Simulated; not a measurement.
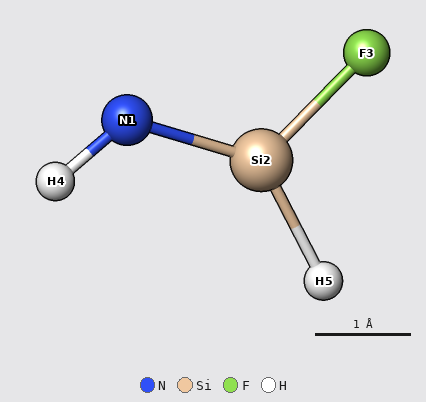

**Figure 1.** The input geometry (ball-and-stick view, seen at a tilt; atoms are numbered from 1 in the order of the input). Bond lengths as drawn: F–Si 1.61 Å, H–N 1.01 Å, H–Si 1.48 Å and N–Si 1.58 Å.

Run report: SiNH2F, single-point calculation

The run: single-point calculation of SiNH2F. Method and program: wB97M-V/def2-SVP, RKS.

The geometry was optimised with PBE0/def2-SVP.

Input file:
```yaml
crystal:
  periodic: [false, false, false]
  atoms:
    - {symbol: N, position_ang: [-0.607009, 0.256872, 0.761750]}
    - {symbol: Si, position_ang: [0.354646, 1.142234, -0.127899]}
    - {symbol: F, position_ang: [-0.117067, 1.580358, -1.600966]}
    - {symbol: H, position_ang: [-0.389820, -0.062976, 1.699708]}
    - {symbol: H, position_ang: [1.701151, 1.740511, 0.029907]}
basis:
  gaussian: {orbitals: def2-SVP}
total_charge: 0
hamiltonian: {xc: {name: wB97M-V}}
```

Command:
```bash
dft run job.yaml --threads 1 --pin off --max-ram 3480MiB --events-out events.jsonl --progress --plain --runs-dir runs
```

Output:
```
Functional definition: wB97M-V
  name "wB97M-V"
  parameter omega = 0.3/bohr
  parameter cx = 0.15
  parameter cx01 = 1.007
  parameter cx10 = 0.259
  parameter css00 = 0.443
  parameter css04 = -1.437
  parameter css10 = -4.535
  parameter css20 = -3.390
  parameter css43 = 4.278
  parameter cos00 = 1.000
  parameter cos10 = 1.358
  parameter cos20 = 2.924
  parameter cos21 = -8.812
  parameter cos60 = -1.390
  parameter cos61 = 9.142
  parameter b = 6.0
  parameter c = 0.01
  gx(w, u) = 1 - cx + cx01*u + cx10*w
  gss(w, u) = css00 + css04*u^4 + css10*w + css20*w^2 + css43*w^4*u^3
  gos(w, u) = cos00 + cos10*w + (cos20 + cos21*u)*w^2 + (cos60 + cos61*u)*w^6
  exchange = spin_sum(e_x_unif_sr(omega)*gx(b97_w, b97_u_x)) + cx*exact_x_sr(omega) + exact_x_lr(omega)
  correlation = spin_sum(e_c_pw_mod_same_spin*gss(b97_w, b97_u_same))
      + integral(e_c_pw_mod_opposite_spin*gos(b97_w_opposite, b97_u_opposite)) + vv10(b, c)
541 factors; integrals over basis functions are off by at most 7.6e-4 eV
164 factors; integrals over basis functions are off by at most 8.6e-6 eV
mean field evaluation 1: about -12102.6264 eV, gradient 5.7e1 eV
mean field evaluation 2: about -12095.0451 eV, gradient 8.0e1 eV
mean field evaluation 4: about -12109.6430 eV, gradient 4.5e0 eV
mean field evaluation 8: about -12109.6762 eV, gradient 1.9e-1 eV
mean field evaluation 16: about -12109.6765 eV, gradient 3.2e-5 eV
mean field -12109.67647650 eV, -445.0224022778 hartree, gradient 3.2e-5 eV, S^2 0.000000; 0 other end points of the search recorded, 0 dependent functions left out
reference -12109.67650672 eV, -445.0224033886 hartree; 16, 16 occupied and 40, 40 virtual orbitals, 541 factors
Total energy: -12109.67650672 eV, -445.0224033886 hartree
```

Results in brief:

- outcome: converged
- total energy: −445.022403 hartree
- basis functions: 56
- SCF solution under orbital rotations: stable
- hardware: 1 thread of Arm Neoverse V2, 128 GiB of memory available, shared host
- wall time: 3.9 s
- peak memory: 0.14 GiB
